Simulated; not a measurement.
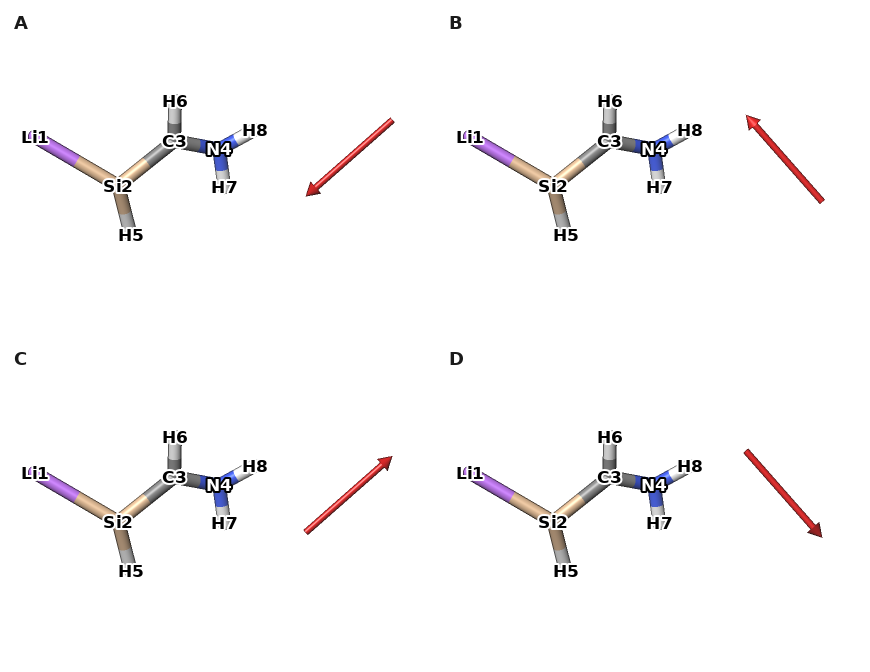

The same molecule four times, each with an arrow. The geometry was computed by an optimisation with PBE-D4/def2-SVP. No frequency run is at hand to confirm it as a minimum. Level of theory: RKS PBE-D4/def2-SVP.

### Which arrow points along the dipole moment, from the negative to the positive end?

B. The dipole moment is 4.38 D; it points from the side of H7 to the side of Li1 (the outermost atoms at the two ends).

Time and hardware: the run behind this (8 atoms in its input) took 16 s of wall time on 2 threads of Arm Neoverse V1. The host was shared with other jobs. The program was a development build.
